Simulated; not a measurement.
**Single-point calculation of Hg**

System: Hg (Im-3m, 1 atom in the cell).
Method: DFT, PBE, PAW with the program's default frozen-core files, scalar-relativistic, no spin polarisation.

Its volume is 0.60 times that of the source entry. It belongs to a series of runs on one base structure; here: volume scaled by 0.598, to set the pressure. Figures and captions count atoms from 1; the log counts them from 0 in places.

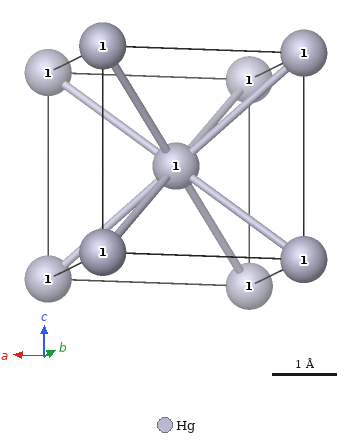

**Figure 1.** The structure (ball-and-stick view of the cell 2 times as large as that of the calculation, set on its symmetry axes, seen at an oblique angle; atoms are numbered from 1 in the order of the input). An atom can appear more than once, as a periodic image.

## Input
```yaml
crystal:
  lattice:
    - [-1.6408399673, 1.6408399673, 1.6408399673]
    - [1.6408399673, -1.6408399673, 1.6408399673]
    - [1.6408399673, 1.6408399673, -1.6408399673]
  atoms:
    - { symbol: Hg, position: [0.0, 0.0, 0.0] }
kpoints:
  mp_grid: { grid: [16, 16, 16] }
scf:
  occupations: { method: fermi_dirac, width: 0.05 }
hamiltonian:
  xc: pbe
  pseudopotentials: { kind: paw }
output:
  forces: true
  stress: true
  eigenvalues: true
```

Hardware: 1 thread of Arm Neoverse V1, 24 GiB of memory available, shared host.

Command:
```bash
dft run input.yaml --threads 1 --pin off --max-ram 3584MiB --backend cpu --events-out ev --progress --plain --runs-dir out
```

## Output
```
Engine: dft, aarch64-unknown-linux-gnu
Pseudopotentials: kind: paw
Pseudopotential: Hg, paw, valence charge 20, recommended cutoff 420 eV (normal), Hg.paw
Functional definition: PBE
  parameter kappa = 0.804
  parameter beta = 0.06672455060314922
  exchange = pbe_x(kappa = kappa, mu = beta*pi^2/3)
  correlation = pbe_c(beta = beta)
Crystal: 1 atoms, lattice volume = 17.671 Å³
Basis set: ecut = 420 eV, 369 PW (Γ), exchange–correlation on 40×40×40 points (8 copies of the dense FFT grid, shifted against one another)
Bands: 14, of which v1, the nominal top of the filled ones, is band 10 counted from 1 (9 counted from 0)
Symmetry: 48 space group operations
Space group: Im-3m (ITA 229), of the structure as read, at distance tolerance 2.6e-5 Å
k-points: 145 of 4096
Non-local potential: Hg, projectors of the file, l = 0: 3, l = 1: 2, l = 2: 2, l = 3: 1
PAW form: soft (Blöchl's): semilocal exchange-correlation on the pseudo side does not see the compensation charge
PAW one-centre angular grid: Hg, 590 points (default); XC on 64 Gauss nodes
Initial density: superposition of atomic densities (neutral atoms: chi_scale 0, normalization atom), corrected by the library's trained network
Initial wavefunctions: pseudopotential atomic-orbital guess
Functional: x = pbe(κ = 0.804, μ = 0.2195149727645171), c = pbe(β = 0.06672455060314922)
SCF iter   1: F=—  HF=-13812.730487 eV  |F-HF|=—  |Δ(HF+E_count)|=         —  Δρ=2.64e-3  dr2=8.44e-4  ethr=1.77e-3  ⟨swp⟩=4.7  Hψ=10241  notcnv=0
preconditioner: auto → none  [insulator: Δε(μ)=0.125 eV  Ē_g=17.569 eV  σ=0.050 eV  W_gap=0.52  n_scr=12 (ndim 8)  ℏωp=30.6 eV  f_vac=0.000  D(μ)=0.35/eV (n_scr^D=0)  ε∞_Penn≈4.0]
SCF iter   2: F=—  HF=-13812.730767 eV  |F-HF|=—  |Δ(HF+E_count)|=   2.80e-4  Δρ=1.15e-3  dr2=7.06e-5  ethr=4.22e-6  ⟨swp⟩=2.3  Hψ=3882  notcnv=0
SCF iter   3: F=—  HF=-13812.730809 eV  |F-HF|=—  |Δ(HF+E_count)|=   4.24e-5  Δρ=4.45e-4  dr2=2.37e-5  ethr=3.53e-7  ⟨swp⟩=2.3  Hψ=3269  notcnv=0
iter 4 did not close the SCF: its close was put off for the readings that it lacked (scf_convergence_deferred on its scf_iter line)
SCF iter   4: F=-13812.730811 eV  HF=-13812.730811 eV  |F-HF|=2.57e-8  |Δ(HF+E_count)|=   1.38e-6  Δρ=3.87e-5  dr2=5.51e-8  ethr=1.18e-7  ⟨swp⟩=2.5  Hψ=2866  notcnv=0
iter 5 did not close the SCF: its close was put off for the readings that it lacked (scf_convergence_deferred on its scf_iter line)
SCF iter   5: F=-13812.730811 eV  HF=-13812.730811 eV  |F-HF|=8.37e-10  |Δ(HF+E_count)|=   3.53e-8  Δρ=3.38e-6  dr2=1.58e-9  ethr=2.75e-10  ⟨swp⟩=2.1  Hψ=2955  notcnv=0
SCF iter   6: F=-13812.730811 eV  HF=-13812.730811 eV  |F-HF|=1.09e-11  |Δ(HF+E_count)|=  3.49e-10  Δρ=3.66e-7  dr2=1.25e-11  ethr=7.90e-12  ⟨swp⟩=1.3  Hψ=5663  notcnv=0
SCF 1 converged in 6 iterations: F = -13812.730811 eV  dr2 = 1.25e-11
  greatest PAW one-centre occupation: 1.000 electrons in one spin orbital (limit 2), on the Hg atom at site 0 (counted from 0), in its partial waves of l = 0
```

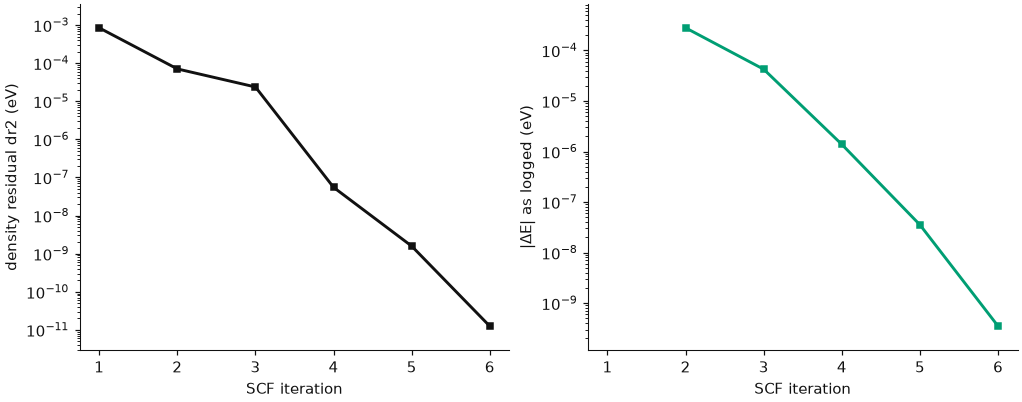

**Figure 2.** Convergence of the self-consistent field: density residual dr2 and size of the energy change against the SCF iteration. The residual falls at every step.

```
SCF converged after 6 iterations
Free energy (F): -13812.730811 eV
Harris-Foulkes:  -13812.730811 eV  (|F-HF|=1.09e-11)
Internal energy: -13812.727950 eV  (E = F + TS)
E sigma→0 (E₀):  -13812.729381 eV
Entropy (-TS):   -0.002860 eV (-2.860 meV/atom)
Fermi energy:    22.017419 eV
--- Per-component energies (eV) ---
  E_band       = -268.167032
  E_kinetic    = 609.342988
  E_local      = -2023.178530  (includes V_loc(G=0)·N_el)
  E_nonlocal   = 71.490710
  E_hartree    = 890.857778
  E_xc         = -223.198322
  E_vxc        = -266.135150  (∫ρ·V_xc dr)
  E_paw        = -9944.333421  (= ΣΔE_a)
  E_vpaw       = -441.403712  (= ΣTr[D̂ρ^β])
  E_aug_tail   = 0.000930  (compensation charges beyond the density's cutoff)
  E_ewald      = -3193.710083
  E_smearing   = -0.002860  (= −TS)
  E_closure    = 0.000000  (closes the sum)
  Σ components = -13812.730811   (vs F -13812.730811, Δ=0.00e0)
--- Forces (eV/Å), atoms counted from 1 ---
  atom   1  Hg    -0.00000000     0.00000000    -0.00000000
  max |Σ_I F_I| component: 1.03e-31 eV/Å
--- Stress (GPa, compression-positive) ---
       39.839272      -0.000000       0.000000
        0.000000      39.839272      -0.000000
       -0.000000      -0.000000      39.839272
  P = ⅓ Tr σ = 39.8393 GPa (398.393 kbar)
--- Band table (eV; the first three rows and the last of 145) ---
  k-point 0: bands = ["-93.9202", "-42.3174", "-42.3174", "-42.3174", "9.8838", "13.2892", "13.2892", "13.2892", "14.8296", "14.8296", "36.4106", "36.4106", "36.4106", "42.3864"]
  k-point 1: bands = ["-93.9200", "-42.3226", "-42.3194", "-42.3173", "10.0205", "13.2552", "13.2974", "13.3731", "14.7904", "14.8318", "36.2788", "36.4181", "36.5538", "41.0042"]
  k-point 2: bands = ["-93.9192", "-42.3375", "-42.3249", "-42.3171", "10.4132", "13.1594", "13.3252", "13.6181", "14.6977", "14.8390", "35.4630", "36.2404", "36.9653", "39.2915"]
  k-point 144: bands = ["-93.9073", "-42.4241", "-42.4241", "-42.4241", "11.8895", "11.8895", "15.7208", "15.7208", "15.7208", "25.5553", "25.5553", "25.5553", "27.6612", "34.0153"]
```

## Summary

```json
{"quantity": "outcome", "value": "converged"}
{"quantity": "space group (tolerance 0.01 Å)", "value": "Im-3m (229)"}
{"quantity": "electrons treated", "value": "20"}
{"quantity": "free energy", "value": "−13812.7308 eV"}
{"quantity": "Fermi energy", "value": "22.017 eV"}
{"quantity": "pressure", "value": "39.84 GPa"}
{"quantity": "largest force (length of the vector)", "value": "under 0.001 eV/Å"}
{"quantity": "wall time", "value": "1.8 s"}
{"quantity": "peak memory", "value": "0.28 GiB"}
```

## Notes

Spin–orbit coupling is left out, which matters for Hg. The cell is under a pressure of 40 GPa at this level, so it is not at its equilibrium volume.
